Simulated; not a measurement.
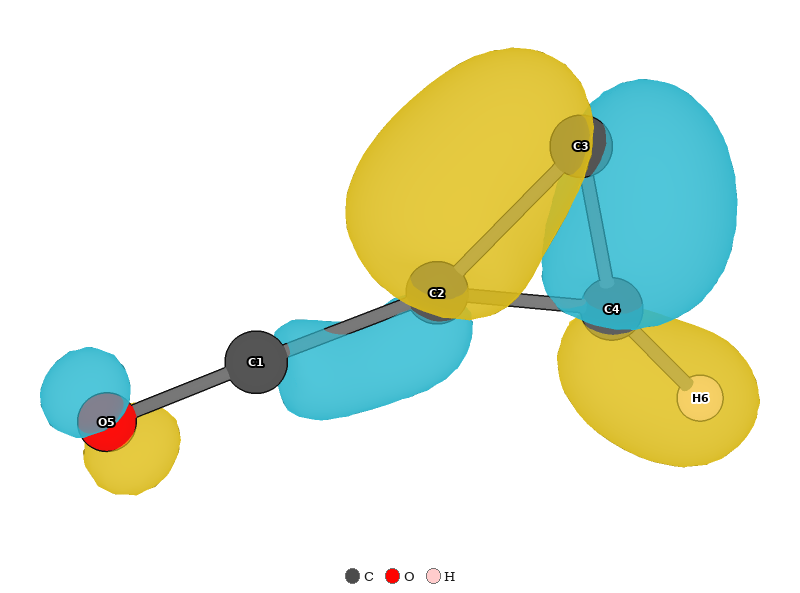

Figure. C₄HO (SMILES O=C=C1[C+]=C1) (charge +1). The HOMO−1 at ±0.2 Å⁻³ᐟ² (yellow and cyan are the two phases), seen at a tilt.

Geometry: BLYP-D3(BJ)/def2-SVP.

The calculation used an electronic-structure code, isolated molecule in a Gaussian basis; Kohn-Sham density functional theory, functional PBE0.

```csv
atom,x (Å),y (Å),z (Å)
C,0.5103,-1.5313,1.9639
C,1.2112,-0.3891,1.6272
C,1.2177,1.0504,1.3179
C,2.3901,0.2278,1.3404
O,-0.0522,-2.4883,2.2427
H,3.4761,0.0690,1.2319
```

**Where does this orbital lie, and at what energy?**

It lies mainly on C3 (about 35 %), C2 (about 25 %), C4 (about 25 %) and H6 (about 5 %); it is symmetric in the molecular plane (an in-plane orbital: σ, lone-pair or in-plane π type). Its energy is −17.05 eV.

Cost: the run behind this (6 atoms in its input) needed 4.8 s on 2 threads of Arm Neoverse V1. The host was shared, and the program was a development build.
